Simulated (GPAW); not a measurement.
# Screening of a field by YCl3 monolayer, part 2 of 2

Wanted: the out-of-plane polarisability of YCl3 monolayer.

GPAW 26.7.0; GPAW, PAW setups; layer in a repeated cell with vacuum, relaxation of atoms and in-plane cell (the session's first sound run).

So far, dipole along the normal (e·Å): step 2 (relaxation) -5.3e-4; step 3 (the slab's potential) 6.4e-5; step 4 (field on) -0.176; step 5 (In a field) -0.0882.

## (7) Field on

Level of this step: GPAW, PAW setups; slab in vacuum (GPAW).

Input file run.py:

```python
import json
import numpy as np
from ase import Atoms
from gpaw import GPAW, PW
from gpaw.external import ConstantElectricField

slab = Atoms(
    ['Cl', 'Cl', 'Cl', 'Y', 'Y', 'Cl', 'Cl', 'Cl'],
    positions=[
        [4.34880, 0.00000, 7.00000],
        [-2.17440, 3.76617, 7.00000],
        [1.30472, 2.25985, 7.00000],
        [-0.00000, 4.01735, 8.49705],
        [3.47912, 2.00867, 8.49705],
        [2.60944, -0.00000, 9.99410],
        [-1.30472, 2.25985, 9.99410],
        [2.17440, 3.76617, 9.99410]],
    cell=[[6.95825, 0.0, 0.0], [-3.47912, 6.02602, 0.0], [0.0, 0.0, 16.9941]],
    pbc=[True, True, False])

slab.calc = GPAW(mode=PW(400), xc='PBE', kpts={'size': (6, 6, 1), 'gamma': True},
                 occupations={'name': 'fermi-dirac', 'width': 0.05}, nbands='160%',
                 convergence={'density': 1e-05}, maxiter=200,
                 poissonsolver={'dipolelayer': 'xy'},
                 external=ConstantElectricField(0.05, [0, 0, 1]),
                 symmetry={'tolerance': 1e-3}, txt='slab.txt')
result = {}
energy = slab.get_potential_energy()
fermi = slab.calc.get_fermi_level()
v = slab.calc.get_electrostatic_potential().mean((0, 1)) - fermi
n = slab.calc.get_pseudo_density().mean((0, 1))
L = slab.cell[2, 2]
z = np.arange(len(v)) * L / len(v)
low, high = slab.positions[:, 2].min(), slab.positions[:, 2].max()
below, above = np.interp([low - 4.8, high + 4.8], z, v)
slopes = [np.interp(x, z, np.gradient(v, z)) for x in (low - 4.8, high + 4.8)]
eps = np.array([[slab.calc.get_eigenvalues(k, s) for k in range(len(slab.calc.get_ibz_k_points()))]
                for s in range(slab.calc.get_number_of_spins())]) - fermi
top, bottom = eps[eps < 0].max(), eps[eps > 0].min()
dipole = slab.get_dipole_moment()[2]
print(f'energy {energy:.4f} eV, Fermi level {fermi:.4f} eV, dipole {dipole:.5f} e A')
print(f'potential 4.8 A off the faces, from the Fermi level: lower {below:.4f} eV, upper {above:.4f} eV')
print(f'slope of the potential there: lower {slopes[0]:.5f}, upper {slopes[1]:.5f} eV/A')
print(f'nearest levels on the mesh: {top:.4f} and {bottom:.4f} eV')
print('magnetic moment', round(slab.get_magnetic_moment(), 3))
result.update(energy=energy, fermi=fermi, dipole=dipole, below=below, above=above, slopes=slopes, edges=[top, bottom],
              z=z.tolist(), v=v.tolist(), n=n.tolist(), positions=slab.positions.tolist(),
              forces=slab.get_forces(apply_constraint=False).tolist(), moments=slab.get_magnetic_moments().tolist())
json.dump(result, open('result.json', 'w'))
```

On the command line:

```sh
> OMP_NUM_THREADS=1 OPENBLAS_NUM_THREADS=1 python run.py
```

The program printed:

```text
energy -38.6246 eV, Fermi level -3.2811 eV, dipole 0.04407 e A
potential 4.8 A off the faces, from the Fermi level: lower 6.1653 eV, upper 5.9750 eV
slope of the potential there: lower -0.00005, upper 0.00004 eV/A
nearest levels on the mesh: -2.3188 and 2.8177 eV
magnetic moment 0.0
```

The job ended after 5 min (1 thread of Arm Neoverse V1, shared host; peak memory 0.62 GiB).

## (8) In a field

run.py: that of step 7 with these lines changed.

```diff
@@ -24,3 +24,3 @@
                  poissonsolver={'dipolelayer': 'xy'},
-                 external=ConstantElectricField(0.05, [0, 0, 1]),
+                 external=ConstantElectricField(0.1, [0, 0, 1]),
                  symmetry={'tolerance': 1e-3}, txt='slab.txt')
```

The program printed:

```text
energy -38.6279 eV, Fermi level -3.2609 eV, dipole 0.08816 e A
potential 4.8 A off the faces, from the Fermi level: lower 6.2403 eV, upper 5.8598 eV
slope of the potential there: lower -0.00005, upper 0.00004 eV/A
nearest levels on the mesh: -2.3365 and 2.7973 eV
magnetic moment 0.0
```

The job ended after 5 min (1 thread; peak memory 0.62 GiB).

The dipole is now 0.0882 e Å, against 6.4e-5 in the run without a field.

## (9) Field on

run.py: that of step 8 with these lines changed.

```diff
@@ -24,3 +24,3 @@
                  poissonsolver={'dipolelayer': 'xy'},
-                 external=ConstantElectricField(0.1, [0, 0, 1]),
+                 external=ConstantElectricField(0.2, [0, 0, 1]),
                  symmetry={'tolerance': 1e-3}, txt='slab.txt')
```

The program printed:

```text
energy -38.6411 eV, Fermi level -3.2057 eV, dipole 0.17635 e A
potential 4.8 A off the faces, from the Fermi level: lower 6.3757 eV, upper 5.6146 eV
slope of the potential there: lower -0.00006, upper 0.00004 eV/A
nearest levels on the mesh: -2.3818 and 2.7412 eV
magnetic moment 0.0
```

It took 5 min on 1 thread; peak memory 0.62 GiB.

The dipole is now 0.176 e Å, against 6.4e-5 in the run without a field.

## (10) In a field

run.py: that of step 9 with these lines changed.

```diff
@@ -24,3 +24,3 @@
                  poissonsolver={'dipolelayer': 'xy'},
-                 external=ConstantElectricField(0.2, [0, 0, 1]),
+                 external=ConstantElectricField(0.3, [0, 0, 1]),
                  symmetry={'tolerance': 1e-3}, txt='slab.txt')
```

The program printed:

```text
energy -38.6631 eV, Fermi level -3.1445 eV, dipole 0.26458 e A
potential 4.8 A off the faces, from the Fermi level: lower 6.5054 eV, upper 5.3636 eV
slope of the potential there: lower -0.00006, upper 0.00003 eV/A
nearest levels on the mesh: -2.4278 and 2.6785 eV
magnetic moment 0.0
```

Run time: 5 min. Hardware: 1 thread; peak memory 0.62 GiB.

The electrostatic potential energy of an electron (without an applied field's), less the Fermi level, planar mean by z:

```tsv
z (Å)	electrostatic potential energy of an electron (without an applied field's), less the Fermi level, planar mean (eV)
0	5.93
1	6.51
2	6.51
3	6.51
4	6.50
5	6.46
6	5.31
7	-9.56
8	-3.14
9	-3.28
10	-10.2
11	4.29
12	5.33
13	5.36
14	5.36
15	5.36
16	5.36
```

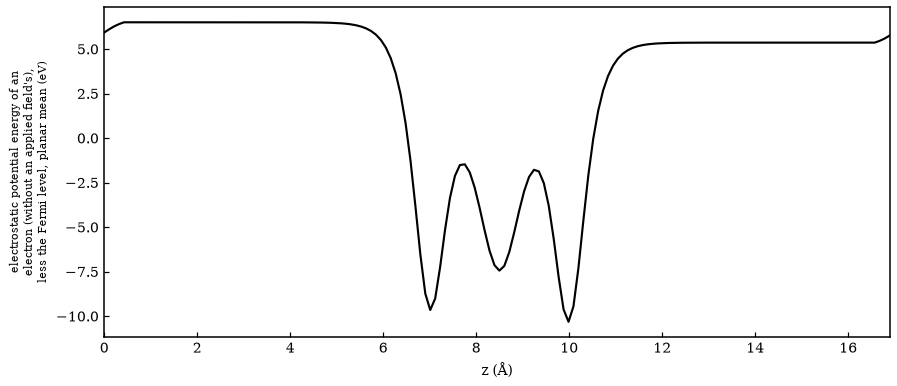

Electrostatic potential energy of an electron (without an applied field's), less the Fermi level, planar mean, plotted against z.

The dipole is now 0.265 e Å, against 6.4e-5 in the run without a field.

## (11) The series

The members are put on one axis.

This step: induced dipole against applied field (GPAW 26.7.0).

The dipole along the normal by field:

```tsv
field (V/Å)	dipole along the normal (e·Å)
-0.200	-0.176
-0.100	-0.0882
-0.050	-0.0441
0.000	6.4e-5
0.050	0.0441
0.100	0.0882
0.200	0.176
0.300	0.265
```

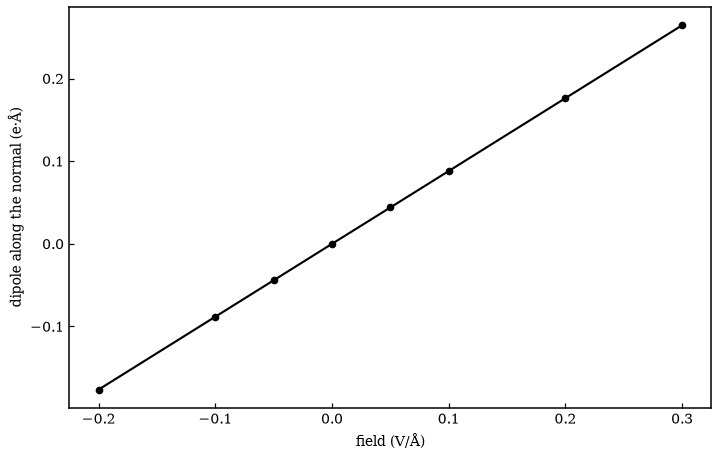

Dipole along the normal, plotted against field.

## (12) What came out

```
work function, both faces (Fermi level placed in the gap by the smearing)        : 5.79 eV
ionisation energy from the upper face (highest filled level on the mesh)         : 8.39 eV
electron affinity from the upper face (lowest empty Kohn-Sham level on the mesh) : 3.25 eV
dipole along the normal                                                          : 6.4e-5 e Å, near the numerical noise
induced dipole per field                                                         : 0.882 e Å per V/Å
out-of-plane polarisability per area, α/(ε0 A)                                   : 3.81 Å
```

**Reading.** The field induces 0.882 e Å per V/Å, a polarisable thickness α/(ε0 A) of 3.81 Å beside 2.99 Å between the outermost nuclei. A perfect conductor would give the distance between its two image planes; a dielectric of thickness t gives t(1 - 1/ε). The levels nearest the Fermi level on the mesh lie 5.14 eV apart, so the slab is gapped there: the smearing puts the Fermi level inside the gap, and from either face the ionisation energy is the work function plus 2.6 eV. Both are Kohn-Sham levels on the mesh, and semilocal gaps are too small, so the affinity tends to come out too large and the ionisation energy too small. The induced dipole is linear in the field over this range. The layer's cell and atoms come from the relaxation; spin-orbit coupling and temperature are left out.

[Logs are printed without paths, hosts, clocks, repeated set-up lines and the standing remarks that a program may print on its own settings, such as how far it seeks lower states.]

[Hosts, paths, dates, database ids (printed as entryN), source tags and the programs' standing remarks are cut or masked in the printed files.]
